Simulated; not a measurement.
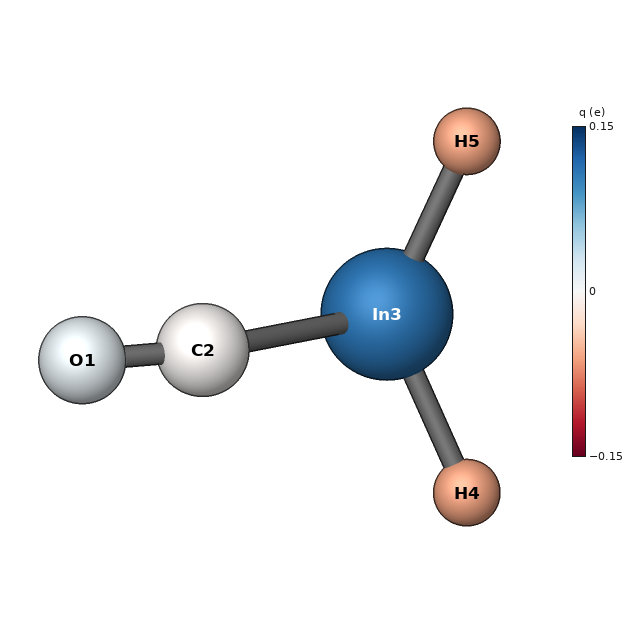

Atoms are coloured by their Mulliken charges. The species is neutral and a spin doublet. The computed structure is the end point of a PBE-D4/def2-SVP optimisation. No frequency run is at hand to confirm it as a minimum. Method: UKS PBE-D4/def2-SVP, core potentials on In.

Q: Which atom carries the highest charge (most positive or least negative)?

A: In3 (0.11 e).

Q: And the lowest?

A: H4, H5 (−0.06 e).

List the Mulliken charges.

```
atom  value (e)
  O1       0.01
  C2       0.00
 In3       0.11
  H4      −0.06
  H5      −0.06
```

Mulliken values depend strongly on the basis set and can even reverse the polarity of a bond.

Cost: the run behind this (5 atoms in its input) took 14 s of wall time on 2 threads of Arm Neoverse V2. The host was shared, so the time is rough. The program was a development build.
